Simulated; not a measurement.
# ZrC/GaN/HfN: current against voltage

Wanted: I(V) for ZrC/GaN/HfN. The lower electrode is ZrC rock salt(111), the upper one HfN rock salt(111); the barrier is GaN zinc blende(111) (whole bilayers). In the first transport cell, after relaxation, the nearest pair of electrode and barrier is C–N at 3.39 Å, at a slant, too long for a bond, at the lower face and N–Ga at 1.99 Å, along the normal, at the upper one. A gap without bonds adds to the barrier. All share a net of side 3.33 Å, which strains the lower electrode by +0.0 %, the upper one by +4.0 % and the barrier by +3.5 %, against typed lattice constants near PBE's. The first steps treat the bulk electrodes alone.

Program: an electronic-structure code. Level of theory: PBE DFT, plane waves, PAW files, in the first sound run; inputs show where later runs differ. Results are calculated unless marked as measured.

### 1. Starting point

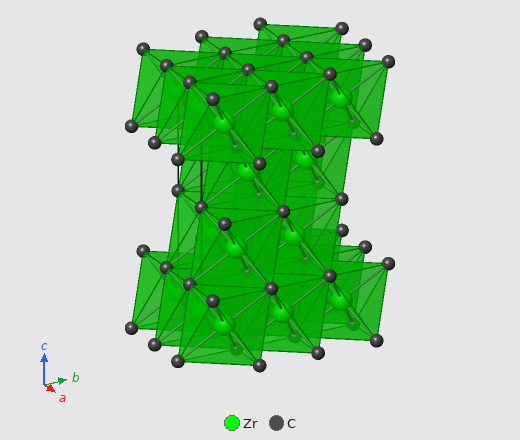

The cell as given, slightly off an axis (zirconium green, carbon dark grey). 2×2×1 cells are drawn. Some periodic images of atoms are drawn too.

### 2. Layer spacing of the electrode, electrode ZrC rock salt(111)

The electrode is held to the junction's net and relaxed along the normal; its spacing is used for the ideal lead layers.

File input.yaml:

```yaml
crystal:
  lattice:
    - [3.33, 0.0, 0.0]
    - [-1.665, 2.8838645946, 0.0]
    - [0.0, 0.0, 8.1587702258]
  atoms:
    - { symbol: Zr, position: [0.0, 0.0, 0.0] }
    - { symbol: C, position: [0.3333333333, 0.6666666667, 0.1666666667] }
    - { symbol: Zr, position: [0.6666666667, 0.3333333333, 0.3333333333] }
    - { symbol: C, position: [0.0, 0.0, 0.5] }
    - { symbol: Zr, position: [0.3333333333, 0.6666666667, 0.6666666667] }
    - { symbol: C, position: [0.6666666667, 0.3333333333, 0.8333333333] }
kpoints:
  mp_grid: { grid: [12, 12, 4] }
scf:
  occupations: { method: fermi_dirac, width: 0.1 }
  max_iter: 150
hamiltonian:
  xc: pbe
relax:
  f_tol: 0.01
  max_steps: 40
  cell: { fix: [a, b, angles] }
```

The run is started by

```bash
$ dft run input.yaml --threads 4 --pin off --max-ram 16384MiB --backend cpu --events-out ev --progress --plain --runs-dir out
```

Numbers of over 12 decimals in the logs are rounded to 6 here.

What it wrote:

```text
Engine: dft, aarch64-unknown-linux-gnu
Pseudopotentials: kind: paw
Pseudopotential: Zr, paw, valence charge 12, recommended cutoff 420 eV (normal), Zr.paw
Pseudopotential: C, paw, valence charge 4, recommended cutoff 420 eV (normal), C.paw
Functional definition: PBE
  parameter kappa = 0.804
  parameter beta = 0.066725
  exchange = pbe_x(kappa = kappa, mu = beta*pi^2/3)
  correlation = pbe_c(beta = beta)
Crystal: 6 atoms, lattice volume = 78.351 Å³
Basis set: ecut = 420 eV, 1563 PW (Γ), exchange–correlation on 48×48×120 points (8 copies of the dense FFT grid, shifted against one another)
Bands: 30, of which v1, the nominal top of the filled ones, is band 24 counted from 1 (23 counted from 0)
Symmetry: 36 space group operations
Space group: R-3m (ITA 166), of the structure as read, at distance tolerance 4.3e-5 Å
k-points: 69 of 576
Non-local potential: Zr, projectors of the file, l = 0: 3, l = 1: 2, l = 2: 2, l = 3: 2
Non-local potential: C, projectors of the file, l = 0: 2, l = 1: 2, l = 2: 1
PAW form: soft (Blöchl's): semilocal exchange-correlation on the pseudo side does not see the compensation charge
PAW one-centre angular grid: Zr, 590 points (default); XC on 64 Gauss nodes
PAW one-centre angular grid: C, 110 points (default); XC on 64 Gauss nodes
Initial density: superposition of atomic densities (neutral atoms: chi_scale 0, normalization atom), corrected by the library's trained network
Initial wavefunctions: pseudopotential atomic-orbital guess
Functional: x = pbe(κ = 0.804, μ = 0.219515), c = pbe(β = 0.066725)
SCF iter   1: F=—  HF=-13309.503495 eV  |F-HF|=—  |Δ(HF+E_count)|=         —  Δρ=1.38e-3  dr2=1.43e-3  ethr=1.77e-3  ⟨swp⟩=4.2  Hψ=8009  notcnv=0
preconditioner: auto → Kerker (q_TF=auto, 2.514 Å⁻¹)  [metal: Δε(μ)=0.090 eV  Ē_g=16.613 eV  σ=0.100 eV  W_gap=0.22  n_scr=24 (ndim 8)  ℏωp=27.2 eV  f_vac=0.000  D(μ)=0.91/eV (n_scr^D=2)]
SCF iter   2: F=—  HF=-13309.501703 eV  |F-HF|=—  |Δ(HF+E_count)|=   1.79e-3  Δρ=5.48e-4  dr2=8.00e-5  ethr=2.99e-6  ⟨swp⟩=2.0  Hψ=4199  notcnv=0
SCF iter   3: F=—  HF=-13309.501772 eV  |F-HF|=—  |Δ(HF+E_count)|=   6.84e-5  Δρ=2.47e-4  dr2=1.41e-5  ethr=1.67e-7  ⟨swp⟩=2.0  Hψ=2618  notcnv=0
SCF iter   4: F=—  HF=-13309.501787 eV  |F-HF|=—  |Δ(HF+E_count)|=   1.52e-5  Δρ=2.69e-5  dr2=4.22e-7  ethr=2.93e-8  ⟨swp⟩=2.9  Hψ=3640  notcnv=0
iter 5 did not close the SCF: its close was put off for the readings that it lacked (scf_convergence_deferred on its scf_iter line)
SCF iter   5: F=-13309.501787 eV  HF=-13309.501787 eV  |F-HF|=7.99e-9  |Δ(HF+E_count)|=   1.74e-8  Δρ=9.15e-6  dr2=4.35e-8  ethr=8.80e-10  ⟨swp⟩=2.3  Hψ=3171  notcnv=0
SCF iter   6: F=-13309.501787 eV  HF=-13309.501787 eV  |F-HF|=3.09e-10  |Δ(HF+E_count)|=   1.52e-8  Δρ=1.54e-6  dr2=7.87e-10  ethr=9.06e-11  ⟨swp⟩=2.0  Hψ=6627  notcnv=0
SCF 1 converged in 6 iterations: F = -13309.501787 eV  dr2 = 7.87e-10
  greatest PAW one-centre occupation: 0.996 electrons in one spin orbital (limit 2), on the Zr atom at site 4 (counted from 0), in its partial waves of l = 0
relax step   1: F+E_penalty+E_count = -13309.50178707 eV  Δ(F+E_penalty+E_count) = +0.000e0 eV  max|allowed force component| = 3.194e-26 eV/Å  Δτ_max = 0.0000 Å  P = -0.108 GPa  Ω = 78.351 Å³  fix = [a, b, alpha, beta, gamma]  reactions: a -0.087, b -0.087 GPa  (6 SCF iters, dr2 threshold 1.00e-7 eV, accepted)
Crystal: 6 atoms, lattice volume = 78.276 Å³
Initial density: handed on by an earlier stage of this run
Initial wavefunctions: those handed on with the density
iter 1 solved again at ethr=5.61e-8 eV; its pass at ethr=3.10e-3 eV (dr2=2.69e-5 eV) is discarded
SCF iter   1: F=—  HF=-13309.501860 eV  |F-HF|=—  |Δ(HF+E_count)|=         —  Δρ=1.56e-4  dr2=2.28e-5  ethr=5.61e-8  ⟨swp⟩=2.0  Hψ=10192  notcnv=0
preconditioner: auto → Kerker (q_TF=auto, 2.515 Å⁻¹)  [metal: Δε(μ)=0.087 eV  Ē_g=16.614 eV  σ=0.100 eV  W_gap=0.21  n_scr=24 (ndim 8)  ℏωp=27.2 eV  f_vac=0.000  D(μ)=0.91/eV (n_scr^D=2)]
SCF iter   2: F=—  HF=-13309.501855 eV  |F-HF|=—  |Δ(HF+E_count)|=   5.83e-6  Δρ=4.54e-5  dr2=1.24e-6  ethr=4.75e-8  ⟨swp⟩=2.0  Hψ=2893  notcnv=0
SCF iter   3: F=—  HF=-13309.501854 eV  |F-HF|=—  |Δ(HF+E_count)|=   1.74e-7  Δρ=2.03e-5  dr2=2.27e-7  ethr=2.59e-9  ⟨swp⟩=2.3  Hψ=2686  notcnv=0
SCF iter   4: F=-13309.501854 eV  HF=-13309.501854 eV  |F-HF|=1.95e-10  |Δ(HF+E_count)|=   2.16e-8  Δρ=2.59e-6  dr2=4.74e-9  ethr=1.18e-10  ⟨swp⟩=4.0  Hψ=7281  notcnv=0
SCF 2 converged in 4 iterations: F = -13309.501854 eV  dr2 = 4.74e-9
relax step   2: F+E_penalty+E_count = -13309.50185440 eV  Δ(F+E_penalty+E_count) = -6.733e-5 eV  max|allowed force component| = 4.506e-27 eV/Å  Δτ_max = 0.0000 Å  P = +0.105 GPa  Ω = 78.276 Å³  energy of the carried Pulay correction = +9.224e-5 eV  fix = [a, b, alpha, beta, gamma]  (4 SCF iters, dr2 threshold 5.69e-8 eV, rejected (line search))
Crystal: 6 atoms, lattice volume = 78.323 Å³
iter 1 solved again at ethr=2.14e-8 eV; its pass at ethr=3.10e-3 eV (dr2=1.03e-5 eV) is discarded
SCF iter   1: F=—  HF=-13309.501836 eV  |F-HF|=—  |Δ(HF+E_count)|=         —  Δρ=9.75e-5  dr2=8.85e-6  ethr=2.14e-8  ⟨swp⟩=2.0  Hψ=10205  notcnv=0
preconditioner: auto → Kerker (q_TF=auto, 2.514 Å⁻¹)  [metal: Δε(μ)=0.086 eV  Ē_g=16.613 eV  σ=0.100 eV  W_gap=0.21  n_scr=24 (ndim 8)  ℏωp=27.2 eV  f_vac=0.000  D(μ)=0.91/eV (n_scr^D=2)]
SCF iter   2: F=—  HF=-13309.501834 eV  |F-HF|=—  |Δ(HF+E_count)|=   1.93e-6  Δρ=2.82e-5  dr2=4.59e-7  ethr=1.84e-8  ⟨swp⟩=2.0  Hψ=2893  notcnv=0
SCF iter   3: F=—  HF=-13309.501834 eV  |F-HF|=—  |Δ(HF+E_count)|=   6.19e-8  Δρ=1.24e-5  dr2=8.10e-8  ethr=9.57e-10  ⟨swp⟩=2.3  Hψ=2674  notcnv=0
SCF iter   4: F=—  HF=-13309.501834 eV  |F-HF|=—  |Δ(HF+E_count)|=   8.34e-9  Δρ=1.52e-6  dr2=1.63e-9  ethr=1.69e-10  ⟨swp⟩=2.9  Hψ=3757  notcnv=0
SCF iter   5: F=-13309.501834 eV  HF=-13309.501834 eV  |F-HF|=9.09e-12  |Δ(HF+E_count)|=  1.98e-10  Δρ=2.98e-7  dr2=4.88e-11  ethr=1.00e-12  ⟨swp⟩=3.1  Hψ=8516  notcnv=0
SCF 3 converged in 5 iterations: F = -13309.501834 eV  dr2 = 4.88e-11
relax step   3: F+E_penalty+E_count = -13309.50183405 eV  Δ(F+E_penalty+E_count) = -4.697e-5 eV  max|allowed force component| = 6.377e-29 eV/Å  Δτ_max = 0.0000 Å  P = -0.030 GPa  Ω = 78.323 Å³  energy of the carried Pulay correction = +3.402e-5 eV  fix = [a, b, alpha, beta, gamma]  reactions: a -0.044, b -0.044 GPa  (5 SCF iters, accepted)
Initial wavefunctions: pseudopotential atomic-orbital guess (no wavefunctions were taken with the density)
iter 1 solved again at ethr=3.94e-8 eV; its pass at ethr=3.10e-3 eV (dr2=1.89e-5 eV) is discarded
SCF iter   1: F=—  HF=-13309.501774 eV  |F-HF|=—  |Δ(HF+E_count)|=         —  Δρ=2.17e-6  dr2=5.10e-10  ethr=3.94e-8  ⟨swp⟩=3.3  Hψ=13596  notcnv=0
eigensolver tolerance schedule: the retry pair's looser diagonalisation over-reported the residual by 37057.29 of it (diagonalisation noise at 0.89 of the residual, at the tolerance the schedule requests for it); recorded, not acted on — ethr = c·dr2/N_el stays at c = 1.0e-1
SCF iter   2: F=—  HF=-13309.501774 eV  |F-HF|=—  |Δ(HF+E_count)|=   2.75e-7  Δρ=1.20e-6  dr2=1.47e-10  ethr=1.06e-12  ⟨swp⟩=3.4  Hψ=4509  notcnv=0
SCF iter   3: F=-13309.501774 eV  HF=-13309.501774 eV  |F-HF|=0.00e0  |Δ(HF+E_count)|=  5.44e-10  Δρ=1.17e-7  dr2=2.49e-12  ethr=1.00e-12  ⟨swp⟩=4.0  Hψ=6513  notcnv=0
SCF 4 converged in 3 iterations: F = -13309.501774 eV  dr2 = 2.49e-12
relax step   4: F+E_penalty+E_count = -13309.50177358 eV  Δ(F+E_penalty+E_count) = +6.046e-5 eV  max|allowed force component| = 4.061e-27 eV/Å  Δτ_max = 0.0000 Å  P = -0.030 GPa  Ω = 78.323 Å³  fix = [a, b, alpha, beta, gamma]  reactions: a -0.045, b -0.045 GPa  stress off target by 1.43e-3 GPa on what of the cell is left free  SCF on the basis re-selected at this cell (its energy is not comparable with the rows above)  (3 SCF iters)
basis re-selected at this cell: Δ(F+E_penalty+E_count) = +6.046e-5 eV, ΔP = -0.001 GPa vs the last step (what re-selecting the basis moved, of the pressure what is left beyond the Pulay correction that the steps carried, after the strain that the cell walked since its last selection, with what the two solves' SCF thresholds leave and, on support functions, any second-order correction that the steps lacked; it is no m [...]
SCF converged after 3 iterations
Free energy (F): -13309.501774 eV
Harris-Foulkes:  -13309.501774 eV  (|F-HF|=0.00e0)
Internal energy: -13309.470842 eV  (E = F + TS)
E sigma→0 (E₀):  -13309.486308 eV
Entropy (-TS):   -0.030932 eV (-5.155 meV/atom)
Fermi energy:    14.786617 eV
--- Per-component energies (eV) ---
  E_band       = -150.969470
  E_kinetic    = 1266.574692
  E_local      = -1792.846401  (includes V_loc(G=0)·N_el)
  E_nonlocal   = 313.140960
  E_hartree    = 538.134614
  E_xc         = -633.987875
  E_vxc        = -757.912926  (∫ρ·V_xc dr)
  E_paw        = -9155.955961  (= ΣΔE_a)
  E_vpaw       = -256.195138  (= ΣTr[D̂ρ^β])
  E_aug_tail   = 0.000102  (compensation charges beyond the density's cutoff)
  E_ewald      = -3844.530972
  E_smearing   = -0.030932  (= −TS)
  E_closure    = -0.000000  (closes the sum)
  Σ components = -13309.501774   (vs F -13309.501774, Δ=0.00e0)
--- Forces (eV/Å), atoms counted from 1 ---
  atom   1  Zr     0.00000000     0.00000000     0.00000000
  atom   2  C      0.00000000    -0.00000000     0.00000000
  atom   3  Zr    -0.00000000     0.00000000     0.00000000
  atom   4  C      0.00000000     0.00000000     0.00000000
  atom   5  Zr     0.00000000     0.00000000     0.00000000
  atom   6  C     -0.00000000    -0.00000000     0.00000000
  max |Σ_I F_I| component: 1.75e-27 eV/Å
--- Stress (GPa, compression-positive) ---
       -0.044866      -0.000000      -0.000000
       -0.000000      -0.044866      -0.000000
       -0.000000      -0.000000      -0.001428
  P = ⅓ Tr σ = -0.0304 GPa (-0.304 kbar)
--- Relaxed structure (3 steps of the walk, 2 accepted, 1 SCFs on fresh bases) ---
  F+E_penalty+E_count = -13309.50177358 eV   max|allowed force component| = 4.061e-27 eV/Å   (the final SCF, on the basis selected at the relaxed cell)
  cell:  # Å, volume = 78.3234 Å³
    - [3.330000, 0, 0]
    - [-1.665000, 2.883865, 0]
    - [0, 0, 8.155906]
  atoms:
    - { symbol: Zr, position: [0, 0, 0] }
    - { symbol: C, position: [0.333333, 0.666667, 0.166667] }
    - { symbol: Zr, position: [0.666667, 0.333333, 0.333333] }
    - { symbol: C, position: [0, 0, 0.5] }
    - { symbol: Zr, position: [0.333333, 0.666667, 0.666667] }
    - { symbol: C, position: [0.666667, 0.333333, 0.833333] }
```

Wall time 8 s (4 threads of Arm Neoverse V1, shared host); peak memory 0.47 GiB; 28 s of CPU time.

Little changed from the start: no atom moved by 0.005 Å and no cell edge by 0.1 %.

Numbers from this step:

```yaml
free_energy: -13309.5018 eV
fermi_energy: 14.79 eV
pressure: -0.03039 GPa
```

### 3. The strained electrode, electrode HfN rock salt(111)

System of this step: HfN. Symmetry: R-3m, No. 166, trigonal system. Conventional cell: a = 3.330 Å, b = 3.330 Å, c = 7.629 Å, α = 90.00°, β = 90.00°, γ = 120.00°. Hf has 6 N at 2.30 Å nearest. N has 6 Hf at 2.30 Å nearest. Farther neighbours and most contacts between anions are not listed.

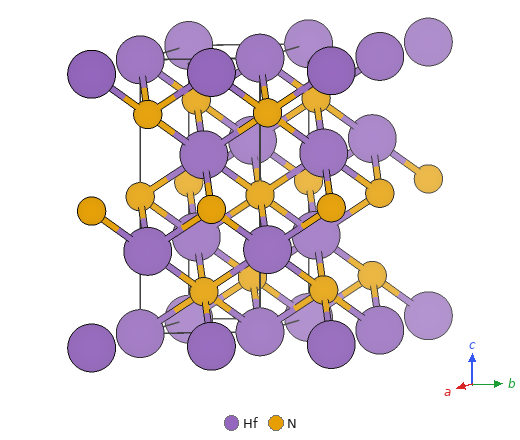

The cell of this step (hafnium purple, nitrogen orange). Bonds to atoms that aren't drawn are left out. 2×2×1 cells are drawn. Some periodic images of atoms are drawn too.

The electrode is held to the junction's net and relaxed along the normal; its spacing is used for the ideal lead layers.

input.yaml, the sections that differ from step 2:

```yaml
crystal:
  lattice:
    - [3.33, 0.0, 0.0]
    - [-1.665, 2.8838645946, 0.0]
    - [0.0, 0.0, 7.6287626787]
  atoms:
    - { symbol: Hf, position: [0.0, 0.0, 0.0] }
    - { symbol: "N", position: [0.3333333333, 0.6666666667, 0.1666666667] }
    - { symbol: Hf, position: [0.6666666667, 0.3333333333, 0.3333333333] }
    - { symbol: "N", position: [0.0, 0.0, 0.5] }
    - { symbol: Hf, position: [0.3333333333, 0.6666666667, 0.6666666667] }
    - { symbol: "N", position: [0.6666666667, 0.3333333333, 0.8333333333] }
# kpoints, scf, hamiltonian, relax: as in step 2
```

What it wrote:

```text
[...]
Crystal: 6 atoms, lattice volume = 73.261 Å³
Basis set: ecut = 420 eV, 1429 PW (Γ), exchange–correlation on 48×48×108 points (8 copies of the dense FFT grid, shifted against one another)
Bands: 56, of which v1, the nominal top of the filled ones, is band 47 counted from 1 (46 counted from 0)
Symmetry: 36 space group operations
[...]
k-points: 69 of 576
[...]
SCF iter   1: F=—  HF=-48325.866467 eV  |F-HF|=—  |Δ(HF+E_count)|=         —  Δρ=6.16e-3  dr2=3.55e-2  ethr=1.77e-3  ⟨swp⟩=4.9  Hψ=11564  notcnv=0  defer=3
[...]
SCF iter   7: F=-48325.858038 eV  HF=-48325.858038 eV  |F-HF|=5.82e-8  |Δ(HF+E_count)|=   5.24e-8  Δρ=9.11e-6  dr2=7.18e-8  ethr=1.08e-10  ⟨swp⟩=6.0  Hψ=16595  notcnv=0
SCF 1 converged in 7 iterations: F = -48325.858038 eV  dr2 = 7.18e-8
[...]
relax step   1: F+E_penalty+E_count = -48325.85803756 eV  Δ(F+E_penalty+E_count) = +0.000e0 eV  max|allowed force component| = 2.008e-27 eV/Å  Δτ_max = 0.0000 Å  P = -9.009 GPa  Ω = 73.261 Å³  fix = [a, b, alpha, beta, gamma]  reactions: a -14.446, b -14.446 GPa  (7 SCF iters, dr2 threshold 1.00e-7 eV, accepted)
Crystal: 6 atoms, lattice volume = 74.024 Å³
Basis set: ecut = 420 eV, 1453 PW (Γ), exchange–correlation on 48×48×108 points (8 copies of the dense FFT grid, shifted against one another)
[...]
SCF iter   6: F=-48325.854616 eV  HF=-48325.854616 eV  |F-HF|=9.37e-8  |Δ(HF+E_count)|=   4.33e-7  Δρ=1.21e-5  dr2=9.07e-8  ethr=6.45e-10  ⟨swp⟩=4.5  Hψ=14375  notcnv=0
SCF 2 converged in 6 iterations: F = -48325.854616 eV  dr2 = 9.07e-8
relax step   2: F+E_penalty+E_count = -48325.85461612 eV  Δ(F+E_penalty+E_count) = +3.421e-3 eV  max|allowed force component| = 2.962e-27 eV/Å  Δτ_max = 0.0000 Å  P = -11.324 GPa  Ω = 74.024 Å³  energy of the carried Pulay correction = -2.103e-3 eV  fix = [a, b, alpha, beta, gamma]  (6 SCF iters, dr2 threshold 6.00e-7 eV, rejected (line search))
Crystal: 6 atoms, lattice volume = 73.596 Å³
Basis set: ecut = 420 eV, 1441 PW (Γ), exchange–correlation on 48×48×108 points (8 copies of the dense FFT grid, shifted against one another)
[...]
SCF iter   9: F=-48325.859030 eV  HF=-48325.859030 eV  |F-HF|=1.46e-11  |Δ(HF+E_count)|=  7.28e-12  Δρ=6.32e-8  dr2=2.05e-12  ethr=1.00e-12  ⟨swp⟩=4.7  Hψ=13735  notcnv=0
SCF 3 converged in 9 iterations: F = -48325.859030 eV  dr2 = 2.05e-12
relax step   3: F+E_penalty+E_count = -48325.85903022 eV  Δ(F+E_penalty+E_count) = -9.927e-4 eV  max|allowed force component| = 7.110e-29 eV/Å  Δτ_max = 0.0000 Å  P = -10.039 GPa  Ω = 73.596 Å³  energy of the carried Pulay correction = -9.245e-4 eV  fix = [a, b, alpha, beta, gamma]  reactions: a -15.048, b -15.048 GPa  (9 SCF iters, accepted)
[...]
SCF iter   5: F=-48325.860133 eV  HF=-48325.860133 eV  |F-HF|=1.46e-11  |Δ(HF+E_count)|=  2.91e-11  Δρ=2.39e-7  dr2=2.25e-11  ethr=1.00e-12  ⟨swp⟩=6.5  Hψ=17801  notcnv=0
SCF 4 converged in 5 iterations: F = -48325.860133 eV  dr2 = 2.25e-11
relax step   4: F+E_penalty+E_count = -48325.86013295 eV  Δ(F+E_penalty+E_count) = -1.103e-3 eV  max|allowed force component| = 6.919e-29 eV/Å  Δτ_max = 0.0000 Å  P = -10.023 GPa  Ω = 73.596 Å³  fix = [a, b, alpha, beta, gamma]  reactions: a -15.041, b -15.041 GPa  stress off target by 1.15e-2 GPa on what of the cell is left free  SCF on the basis re-selected at this cell (its energy is not comparable with the rows above)  (5 SCF iters)
basis re-selected at this cell: Δ(F+E_penalty+E_count) = -1.103e-3 eV, ΔP = +0.016 GPa vs the last step (what re-selecting the basis moved, of the pressure what is left beyond the Pulay correction that the steps carried, after the strain that the cell walked since its last selection, with what the two solves' SCF thresholds leave and, on support functions, any second-order correction that the steps lacked; it is no m [...]
SCF converged after 5 iterations
Free energy (F): -48325.860133 eV
[...]
Internal energy: -48325.799183 eV  (E = F + TS)
E sigma→0 (E₀):  -48325.829658 eV
Entropy (-TS):   -0.060950 eV (-10.158 meV/atom)
Fermi energy:    22.391565 eV
[...]
--- Stress (GPa, compression-positive) ---
      -15.040637       0.000000       0.000000
        0.000000     -15.040637       0.000000
        0.000000       0.000000       0.011470
  P = ⅓ Tr σ = -10.0233 GPa (-100.233 kbar)
--- Relaxed structure (3 steps of the walk, 2 accepted, 1 SCFs on fresh bases) ---
[...]
cell:  # Å, volume = 73.5956 Å³
    - [3.330000, 0, 0]
    - [-1.665000, 2.883865, 0]
    - [0, 0, 7.663596]
  atoms:
    - { symbol: Hf, position: [0, 0, 0] }
    - { symbol: N, position: [0.333333, 0.666667, 0.166667] }
    - { symbol: Hf, position: [0.666667, 0.333333, 0.333333] }
    - { symbol: N, position: [0, 0, 0.500000] }
    - { symbol: Hf, position: [0.333333, 0.666667, 0.666667] }
    - { symbol: N, position: [0.666667, 0.333333, 0.833333] }
```

Elapsed: 15 s, on 4 threads; peak memory 0.55 GiB; 59 s of CPU time.

This run has no spin polarisation although its electron count is odd.

Relaxation path:

```csv
step,energy less that of the first step (eV),largest force component (eV/Å),pressure (GPa),volume (Å³)
1,0.0000,0.0000,-9.01,73.26
2,0.0034,0.0000,-11.32,74.02
3,-0.0010,0.0000,-10.04,73.60
4*,-0.0021,0.0000,-10.02,73.60
```

Relaxation steps marked * repeat the geometry before them on a plane-wave basis chosen anew for their cell, so energy and pressure can jump there. Relaxation step 2 was tried and not accepted.

The run keeps the 36 symmetry operations that it works with, so distortions that break them were not tested.

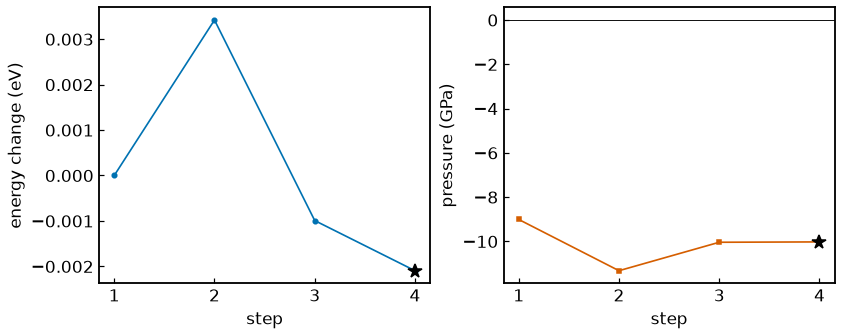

Energy and pressure along the relaxation. Stars mark steps on a basis chosen anew.

```csv
"conventional cell, symmetrised",before,after,change
a (Å),3.330,3.330,-0.0 %
b (Å),3.330,3.330,-0.0 %
c (Å),7.629,7.664,+0.5 %
volume (Å³/atom),12.21,12.27,+0.5 %
```

Final coordinates:

```xyz
6
Lattice="3.3300 0.0000 0.0000 -1.6650 2.8839 0.0000 0.0000 0.0000 7.6636" Properties=species:S:1:pos:R:3 pbc="T T T"
Hf    0.0000    0.0000    0.0000
N     0.0000    1.9226    1.2773
Hf    1.6650    0.9613    2.5545
N     0.0000    0.0000    3.8318
Hf    0.0000    1.9226    5.1091
N     1.6650    0.9613    6.3863
```

Numbers from this step:

```yaml
free_energy: -48325.8601 eV
fermi_energy: 22.39 eV
pressure: -10.02 GPa
```

[end of part 1 of 4]

[Logs are printed without paths, hosts, clocks, repeated set-up lines and the standing remarks that a program may print on its own settings, such as how far it seeks lower states.]

[Hosts, paths, dates, database ids (printed as entryN), source tags and the programs' standing remarks are cut or masked in the printed files.]
